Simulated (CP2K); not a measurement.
# revPBE-D3(BJ)/TZV2P-MOLOPT-PBE-GTH (core potential) run of BOF (fluoro(oxo)borane)

Aim: the vertical singlet–triplet gap of BOF (fluoro(oxo)borane) at revPBE-D3(BJ)/TZV2P-MOLOPT-PBE-GTH (core potential), from 2 runs. 

The results are computed with CP2K 2026.2.

## (1) The system as given

The species is BOF (3 atoms), meant as a singlet with charge 0. SMILES: `O=BF`. Geometry: relaxed at PBE0-D4/def2-TZVP.

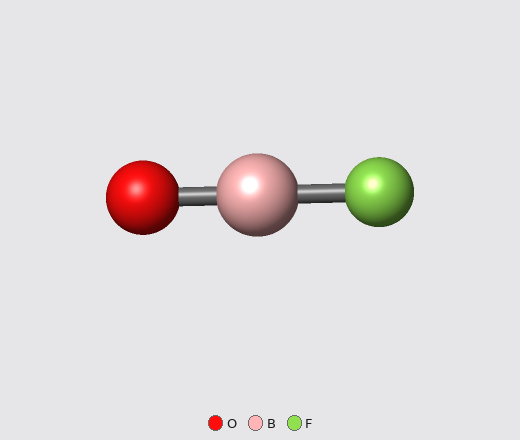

The structure, seen from a chosen angle (oxygen red, boron pink, fluorine green).

## (2) The energy at revPBE-D3(BJ)/TZV2P-MOLOPT-PBE-GTH (core potential)

molecule.xyz reads:

```xyz
3

O      0.983100    -0.565100     0.479900
B      0.020300    -0.011600     0.009900
F     -1.003400     0.576800    -0.489800
```

job.inp reads:

```
&FORCE_EVAL
  METHOD QUICKSTEP
  &DFT
    BASIS_SET_FILE_NAME BASIS_MOLOPT_UZH
    POTENTIAL_FILE_NAME POTENTIAL_UZH
    CHARGE 0
    MULTIPLICITY 1
    ! Quickstep
    &QS
      METHOD GPW
      EPS_DEFAULT 1.0E-10
    &END QS
    ! real-space grids
    &MGRID
      CUTOFF 400
      REL_CUTOFF 50
      NGRIDS 4
    &END MGRID
    ! isolated system
    &POISSON
      PERIODIC NONE
      POISSON_SOLVER MULTIPOLE
    &END POISSON
    &SCF
      SCF_GUESS ATOMIC
      EPS_SCF 1.0E-06
      MAX_SCF 40
      &OT ON
        MINIMIZER DIIS
        PRECONDITIONER FULL_ALL
      &END OT
      &OUTER_SCF
        EPS_SCF 1.0E-06
        MAX_SCF 8
      &END OUTER_SCF
    &END SCF
    &XC
      &XC_FUNCTIONAL
        &PBE
          PARAMETRIZATION REVPBE
        &END PBE
      &END XC_FUNCTIONAL
      &VDW_POTENTIAL
        POTENTIAL_TYPE PAIR_POTENTIAL
        &PAIR_POTENTIAL
          TYPE DFTD3(BJ)
          PARAMETER_FILE_NAME dftd3.dat
          REFERENCE_FUNCTIONAL revPBE
          R_CUTOFF 15
        &END PAIR_POTENTIAL
      &END VDW_POTENTIAL
    &END XC
    &PRINT
      &MOMENTS
        PERIODIC F
        REFERENCE COM
        MAX_MOMENT 1
      &END MOMENTS
      &MO_CUBES
        NLUMO 3
        NHOMO -1
        WRITE_CUBE F
      &END MO_CUBES
      &HIRSHFELD OFF
      &END HIRSHFELD
    &END PRINT
  &END DFT
  ! atoms, cell and kinds
  &SUBSYS
    ! vacuum box
    &CELL
      ABC [angstrom] 9 8.1 8
      PERIODIC NONE
    &END CELL
    &TOPOLOGY
      COORD_FILE_NAME molecule.xyz
      COORD_FILE_FORMAT XYZ
      &CENTER_COORDINATES
      &END CENTER_COORDINATES
    &END TOPOLOGY
    &KIND O
      BASIS_SET TZV2P-MOLOPT-PBE-GTH-q6
      POTENTIAL GTH-PBE-q6
    &END KIND
    &KIND B
      BASIS_SET TZV2P-MOLOPT-PBE-GTH-q3
      POTENTIAL GTH-PBE-q3
    &END KIND
    &KIND F
      BASIS_SET TZV2P-MOLOPT-PBE-GTH-q7
      POTENTIAL GTH-PBE-q7
    &END KIND
  &END SUBSYS
&END FORCE_EVAL
&GLOBAL
  PROJECT_NAME job
  RUN_TYPE ENERGY
  PRINT_LEVEL MEDIUM
&END GLOBAL
```

Launch:

```sh
$ OMP_NUM_THREADS=1 cp2k.psmp job.inp > job.out
```

Standard output:

```text
CP2K| version string:                                       CP2K version 2026.2
[...]
 GLOBAL| Method name                                                        CP2K
[...]
 GLOBAL| Run type                                                         ENERGY
[...]
 DFT| Spin restricted Kohn-Sham (RKS) calculation                            RKS
 DFT| Multiplicity                                                             1
[...]
 DFT| Charge                                                                   0
[...]
 FUNCTIONAL| PBE:
[...]
 QS| Method:                                                                 GPW
[...]
 QS| Density cutoff [a.u.]:                                                200.0
[...]
 QS| Relative density cutoff [a.u.]:                                        25.0
[...]
                             - Atoms:                                          3
[...]
                             - Spherical basis functions:                     87
[...]
 Number of electrons:                                                         16
[...]
     1 OT DIIS     0.15E+00    0.8     0.15269168       -42.0016807528 -4.20E+01
[...]
    16 OT DIIS     0.15E+00    0.7     0.00000094       -43.2098897696 -4.59E-11
  *** SCF run converged in    16 steps ***
[...]
  Overlap energy of the core charge distribution:               0.00002342274241
  Self energy of the core charge distribution:               -111.94934953979138
  Core Hamiltonian energy:                                     32.05480679476435
  Hartree energy:                                              45.95669153234623
  Exchange-correlation energy:                                 -9.26975294088938
  Dispersion energy:                                           -0.00230903874101
  Total energy:                                               -43.20988976956878
[...]
                     Mulliken Population Analysis
 #  Atom  Element  Kind  Atomic population                           Net charge
       1     O        1          6.606112                             -0.606112
       2     B        2          2.180982                              0.819018
       3     F        3          7.212906                             -0.212906
 # Total charge                             16.000000                 -0.000000
[...]
  Dipole moment [Debye]
    X= -0.1673032E+01 Y=  0.9693836E+00 Z= -0.8236536E+00  Total=      2.1017009
[...]
 WARNING : did not converge in ot_eigensolver
 number of iterations          299  exceeded maximum
 current gradient / target gradient   1.8766296010429284E-004  /    1.0000000000000001E-005
[...]
 HOMO - LUMO gap [eV] :    7.550903
 ENERGY| Total FORCE_EVAL ( QS ) energy [hartree]            -43.209889769568775
[...]
```

It took 15 s on 1 thread of Intel Xeon 6975P-C (Granite Rapids), shared host; peak memory 0.61 GiB.

## (3) The triplet

run.inp reads:

```
&FORCE_EVAL
  METHOD QUICKSTEP
  &DFT
    BASIS_SET_FILE_NAME BASIS_MOLOPT_UZH
    POTENTIAL_FILE_NAME POTENTIAL_UZH
    MULTIPLICITY 3
    UNRESTRICTED_KOHN_SHAM T
    &QS
      METHOD GPW
      EPS_DEFAULT 1.0E-10
    &END QS
    &MGRID
      CUTOFF 400
      REL_CUTOFF 50
      NGRIDS 4
    &END MGRID
    &POISSON
      PERIODIC NONE
      POISSON_SOLVER MULTIPOLE
    &END POISSON
    &SCF
      SCF_GUESS ATOMIC
      EPS_SCF 1.0E-06
      MAX_SCF 100
      ADDED_MOS 5
      &DIAGONALIZATION
        ALGORITHM STANDARD
      &END DIAGONALIZATION
      &MIXING
        METHOD DIRECT_P_MIXING
        ALPHA 0.4
      &END MIXING
    &END SCF
    &XC
      &XC_FUNCTIONAL
        &PBE
          PARAMETRIZATION REVPBE
        &END PBE
      &END XC_FUNCTIONAL
      &VDW_POTENTIAL
        POTENTIAL_TYPE PAIR_POTENTIAL
        &PAIR_POTENTIAL
          TYPE DFTD3(BJ)
          PARAMETER_FILE_NAME dftd3.dat
          REFERENCE_FUNCTIONAL revPBE
          R_CUTOFF 15
        &END PAIR_POTENTIAL
      &END VDW_POTENTIAL
    &END XC
    &PRINT
      &MOMENTS
        PERIODIC F
        REFERENCE COM
        MAX_MOMENT 1
      &END MOMENTS
      &MO ON
        ENERGIES T
        OCCUPATION_NUMBERS T
        NDIGITS 6
        &EACH
          QS_SCF 0
        &END EACH
        ADD_LAST NUMERIC
      &END MO
      &HIRSHFELD OFF
      &END HIRSHFELD
    &END PRINT
  &END DFT
  &SUBSYS
    &CELL
      ABC 9 8.1 8
      PERIODIC NONE
    &END CELL
    &COORD
      O      0.983100    -0.565100     0.479900
      B      0.020300    -0.011600     0.009900
      F     -1.003400     0.576800    -0.489800
    &END COORD
    &TOPOLOGY
      &CENTER_COORDINATES
      &END CENTER_COORDINATES
    &END TOPOLOGY
    &KIND O
      BASIS_SET TZV2P-MOLOPT-PBE-GTH-q6
      POTENTIAL GTH-PBE-q6
    &END KIND
    &KIND B
      BASIS_SET TZV2P-MOLOPT-PBE-GTH-q3
      POTENTIAL GTH-PBE-q3
    &END KIND
    &KIND F
      BASIS_SET TZV2P-MOLOPT-PBE-GTH-q7
      POTENTIAL GTH-PBE-q7
    &END KIND
  &END SUBSYS
&END FORCE_EVAL
&GLOBAL
  PROJECT run
  RUN_TYPE ENERGY
  PRINT_LEVEL MEDIUM
&END GLOBAL
```

Launch:

```sh
$ OMP_NUM_THREADS=1 cp2k.psmp -i run.inp > run.out 2>&1
```

Standard output:

```text
CP2K| version string:                                       CP2K version 2026.2
[...]
 GLOBAL| Method name                                                        CP2K
[...]
 GLOBAL| Run type                                                         ENERGY
[...]
 DFT| Spin unrestricted (spin-polarized) Kohn-Sham calculation               UKS
 DFT| Multiplicity                                                             3
[...]
 DFT| Charge                                                                   0
[...]
 FUNCTIONAL| PBE:
[...]
 QS| Method:                                                                 GPW
[...]
 QS| Density cutoff [a.u.]:                                                200.0
[...]
 QS| Relative density cutoff [a.u.]:                                        25.0
[...]
                             - Atoms:                                          3
[...]
                             - Spherical basis functions:                     87
[...]
 Number of electrons:                                                          9
[...]
     1 P_Mix/Diag. 0.40E+00    1.6     0.82368635       -42.9693887399 -4.30E+01
[...]
    86 DIIS/Diag.  0.84E-05    1.3     0.00000078       -42.9317779466 -2.83E-10
  *** SCF run converged in    86 steps ***
[...]
  Overlap energy of the core charge distribution:               0.00002342274241
  Self energy of the core charge distribution:               -111.94934953979138
  Core Hamiltonian energy:                                     32.05323841619409
  Hartree energy:                                              46.13639070693117
  Exchange-correlation energy:                                 -9.16977191391835
  Dispersion energy:                                           -0.00230903874101
  Total energy:                                               -42.93177794658307
[...]
  Ideal and single determinant S**2 :                    2.000000       2.002254
[...]
                     Mulliken Population Analysis
 #  Atom  Element  Kind  Atomic population (alpha,beta) Net charge  Spin moment
       1     O        1         3.303891     2.693639     0.002470     0.610252
       2     B        2         2.260563     0.822025    -0.082588     1.438539
       3     F        3         3.435546     3.484337     0.080118    -0.048791
 # Total charge and spin        9.000000     7.000000     0.000000     2.000000
[...]
  Dipole moment [Debye]
    X=  0.2549080E+00 Y= -0.1532685E+00 Z=  0.1291855E+00  Total=      0.3242811
 ENERGY| Total FORCE_EVAL ( QS ) energy [hartree]            -42.931777946583068
[...]
```

It took 1.9 min on 1 thread of Intel Xeon 6975P-C (Granite Rapids), shared host; peak memory 0.74 GiB.

## (4) What came out

Level: revPBE-D3(BJ)/TZV2P-MOLOPT-PBE-GTH (core potential).

| quantity | value |
| --- | --- |
| singlet: total energy | -43.20989 Eh |
| singlet: dipole moment | 2.10 D |
| singlet: HOMO energy | -8.61 eV |
| singlet: LUMO energy | -1.06 eV |
| singlet: HOMO–LUMO gap | 7.55 eV |
| singlet: dispersion energy | -6.06 kJ/mol |
| triplet: total energy | -42.93178 Eh |
| triplet: dipole moment | 0.32 D |
| triplet: HOMO energy (highest over α and β) | -2.47 eV |
| triplet: dispersion energy | -6.06 kJ/mol |
| triplet: ⟨S²⟩ | 2.002 |
| vertical energy of the triplet above the singlet | 7.568 eV |

What this shows: At this shape the triplet lies 7.57 eV (730 kJ/mol) above the singlet.
